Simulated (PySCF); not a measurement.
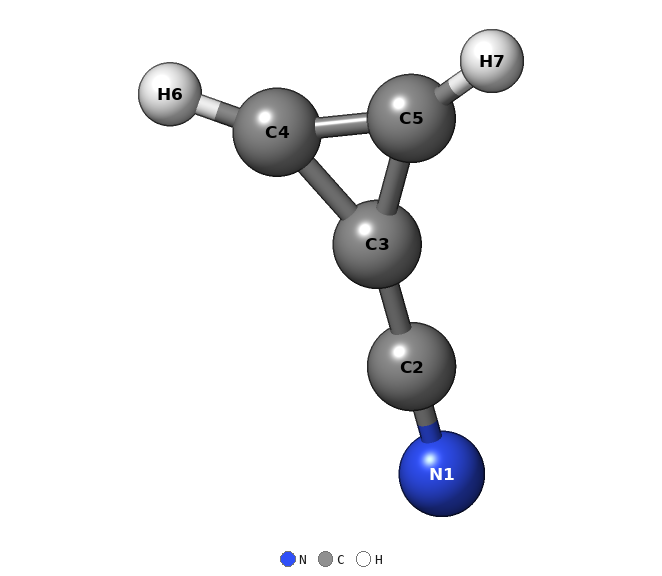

Charge 0, doublet. Computed geometry: GFN2-xTB optimisation. No frequency run is at hand to confirm it as a minimum. Computed with UKS B3LYP, pcH-1 on C H N, non-relativistic (PySCF 2.14.0). Fermi-contact and spin-dipolar terms alone, no spin-orbit part.

Which nucleus has the largest dipolar (anisotropic) hyperfine coupling?

13C at C3: principal values −56.2, −53.0, 109.3 MHz.

List the isotropic and dipolar parts for the nuclei with the largest dipolar parts, one of each equivalent set.

| atom | isotope | a_iso (MHz) | dipolar part (MHz) |
| --- | --- | --- | --- |
| C3 | 13C | 57.9 | −56.2, −53.0, 109.3 |
| N1 | 14N | 10.9 | −21.1, −16.2, 37.3 |
| C2 | 13C | −60.5 | −15.0, −4.5, 19.5 |
| C4 | 13C | −7.2 | −12.3, −6.8, 19.1 |
| H6 | 1H | −12.5 | −6.4, −1.2, 7.6 |

The PySCF run behind this (7 atoms in its input) needed 17 s on one thread of Arm Neoverse V1, with a peak memory of 0.55 GiB. The host was shared with other jobs, which can slow a run.
